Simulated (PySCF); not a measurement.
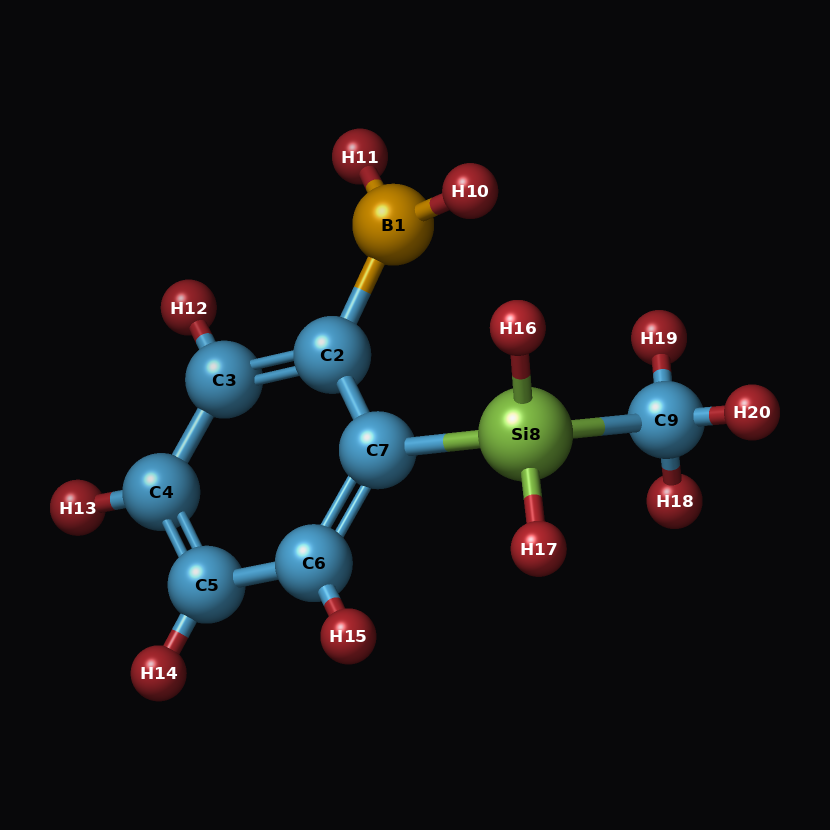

The computed structure is the end point of a GFN2-xTB optimisation. No frequency run is at hand to confirm it as a minimum. Electric field gradients from the ground-state density, PBE0/pcSseg-1 (PySCF 2.14.0), non-relativistic apart from any core potentials.

Give the largest field-gradient component, the quadrupole coupling constant and the asymmetry for 11B at B1 (Q = 40.59 mb), 2H at H10 (Q = 2.86 mb), 2H at H11 (Q = 2.86 mb).

```csv
atom,V_zz (a.u.),e²qQ/h (MHz),η
B1,0.605,5.77,0.01
H10,0.242,0.162,0.10
H11,0.240,0.161,0.10
```

The geometry is semi-empirical. Around B, Si such bond lengths and angles can be off by a tenth of an ångström or more and by several degrees, and values that hang on the shape move with them.

Run time: the PBE0/pcSseg-1 NMR shielding run behind this (20 atoms in its input) took 43 s on one thread of Arm Neoverse V1, with a peak memory of 1 GiB. The host was shared, so the time is rough.
